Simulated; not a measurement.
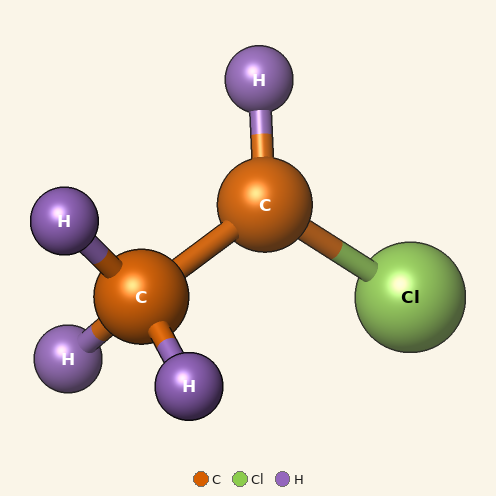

The species is neutral and a spin doublet. The computed structure is the end point of a PBE-D4/def2-SVP optimisation. No frequency run is at hand to confirm it as a minimum. Properties computed with UKS PBE-D4/def2-SVP.

Predict the main results.

The species is C₂H₄Cl.
- dipole moment: 1.25 D
- ⟨S²⟩ of the determinant: 0.753
- dispersion correction: −9.8 kJ/mol

Cost: the run behind this (7 atoms in its input) took 15 s of wall time on 2 threads of Arm Neoverse V2. The host was shared, so the time is rough. The program was a development build.
